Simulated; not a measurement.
# Sr on Ta(100): the work function

The potential energy of an electron, averaged over planes parallel to the surface, for a clean slab of Ta(100) and one with Sr on its upper face (PBE). Zero is each slab's Fermi level.

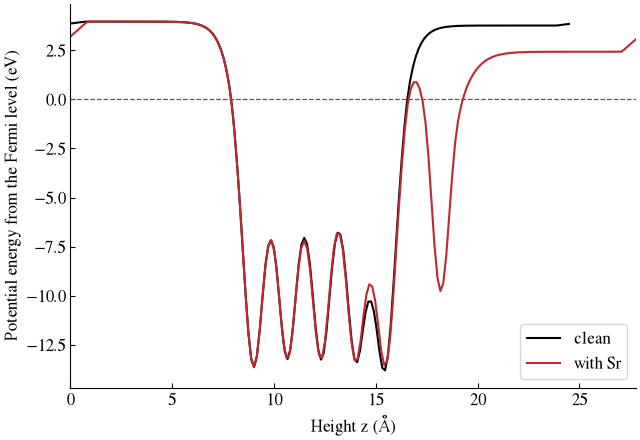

There is one Sr atom to 21.9 Å² of surface. Sr lowers the work function of the covered face from 3.77 to 2.43 eV; the bare lower face of the same slab stays at 3.96 eV. A drop means that the layer carries a dipole with its positive end outwards, of 0.16 e Å for each adsorbate. The slopes at the cell's edges are the counter-step of the dipole correction.

Unless a measurement is named, the values are calculated.

Measured cost of the runs behind these results (PBE, cutoff 420 eV), all on 4 threads of Arm Neoverse V1, shared host:

| run | formula | atoms | k-mesh | wall time |
| --- | --- | --- | --- | --- |
| relaxation of atoms | Ta | 5 | 9×9×1 | 19 s |
| relaxation of atoms and DOS | SrTa10 | 22 | 5×5×1 | 12 min |
